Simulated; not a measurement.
# How the atoms sit in HgH₂

HgH₂, tetragonal, space group P4₂/mnm (No. 136); a = 5.380 Å and c = 3.915 Å. Cell and atoms were relaxed with PBE.

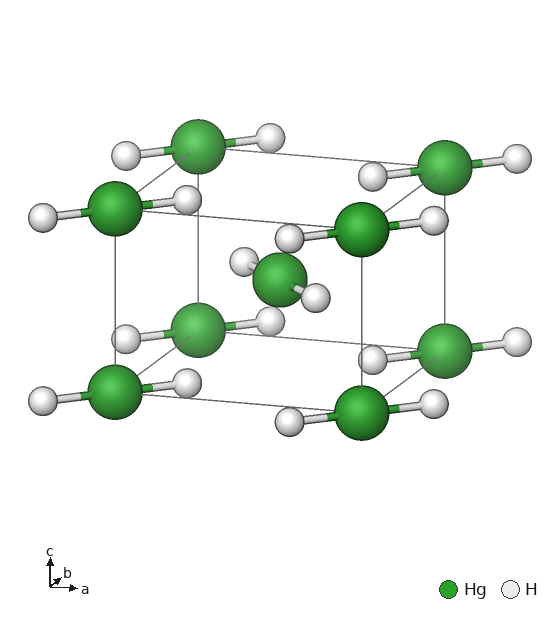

The frame is the conventional cell. Atoms beyond the cell are drawn where they complete the neighbours of those inside.

Each Hg has two H neighbours, 1.66 Å away, in a straight line. Each H is bound to one Hg. The bonds drawn end within small groups of atoms, which aren't bound to one another.

With 2 formula units in a cell of 113.3 Å³ the density is 5.94 g/cm³. This arrangement was built for the calculation; it isn't taken from a measured crystal.

Cost of the run (cell relaxation, PBE, HgH2, 6 atoms, k-mesh 4×4×6, cutoff 420 eV): 2.6 s of wall time on 8 threads of Arm Neoverse V2, shared host.
